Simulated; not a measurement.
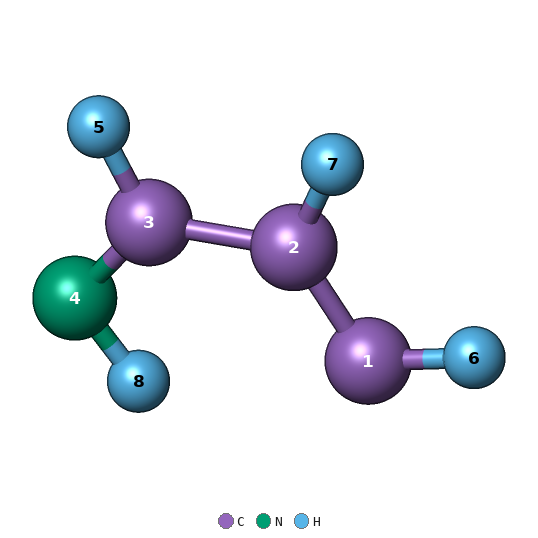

The species has charge −1 and is a spin singlet. The computed structure is the end point of a PBE0-D4/def2-TZVPD optimisation. No frequency run is at hand to confirm it as a minimum.

> How are the neighbours of atom 2 arranged?

C2 has 3 neighbours (C1 at 1.35, C3 at 1.47, H7 at 1.11 Å); the arrangement is trigonal planar.

> Describe the coordination of atom 4.

N4 has 2 neighbours (C3 at 1.28, H8 at 1.03 Å); the arrangement is bent.

> How are the neighbours of atom 1 arranged?

C1 has 2 neighbours (C2 at 1.35, H6 at 1.11 Å); the arrangement is bent.

> What is the geometry at C3?

C3 has 3 neighbours (C2 at 1.47, N4 at 1.28, H5 at 1.10 Å); the arrangement is trigonal planar.

> What is the dihedral angle C1–C2–C3–N4?

0° in size, that is syn (eclipsed).

The PBE0-D4/def2-TZVPD run behind this (8 atoms in its input) needed 28 s of wall time on 2 threads of Arm Neoverse V2. The host was shared, so the time is rough. The program was a development build.
